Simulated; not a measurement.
System: CmSe2, space group P4/nmm (No. 129), 6 atoms in the cell, UAs2 type.

```cif
data_structure
_symmetry_space_group_name_H-M 'P4/nmm:1'
_symmetry_Int_Tables_number 129
_cell_length_a 4.3024
_cell_length_b 4.3024
_cell_length_c 7.5852
_cell_angle_alpha 90.000
_cell_angle_beta 90.000
_cell_angle_gamma 90.000
_cell_volume 140.41
loop_
_atom_site_label
_atom_site_type_symbol
_atom_site_symmetry_multiplicity
_atom_site_Wyckoff_symbol
_atom_site_fract_x
_atom_site_fract_y
_atom_site_fract_z
_atom_site_occupancy
Cm1 Cm 2 c 0.50000 0.00000 0.20580 1
Se1 Se 2 c 0.50000 0.00000 0.64970 1
Se2 Se 2 a 0.00000 0.00000 0.00000 1
```

DFT PBE+U+J, non-collinear, scalar-relativistic, plane waves, PAW, U = 4 eV, J = 0.7 eV on Cm atom 1 f; U = 4 eV, J = 0.7 eV on Cm atom 2 f, 5×5×3 k mesh, 420 eV cutoff, Gaussian smearing of 0.05 eV.

How will the Cm f shell be filled?

Counting eigenvalues over 0.6 as filled, Cm has 7 filled f states (f⁷); the eigenvalues sum to 7.1. The small eigenvalues come from mixing with neighbours' orbitals.

The run is magnetic, with a net spin moment of 3.3 μB a cell, so time reversal doesn't pair the spinor levels. The run may have settled in a state above the lowest, so this need not be the ground state. Start of the run: canted directions held. Such runs often end in metastable states, so this need not be the lowest one. The atoms aren't at rest in this cell (largest force 5.5 eV/Å), so the relaxed material can differ. The shell occupations typed at the start changed during the run. Moments were held by a constraint, so this isn't a free state. The cell is at 14 GPa in this functional.

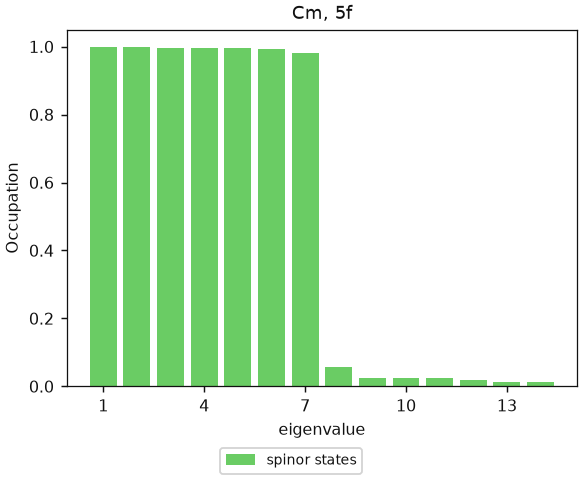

Eigenvalues of the local occupation matrix of the f shell (Löwdin-orthogonalised atomic projectors).

The run behind this (6 atoms in its input) took 2.8 min (wall time) on 4 threads of Arm Neoverse V1, with a peak memory of 1.8 GiB. Launch command: `dft run input.yaml --threads 4 --pin off --max-ram 6144MiB --backend cpu --events-out ev --progress --plain --runs-dir out`. The host was shared with other jobs. The program was a development build.
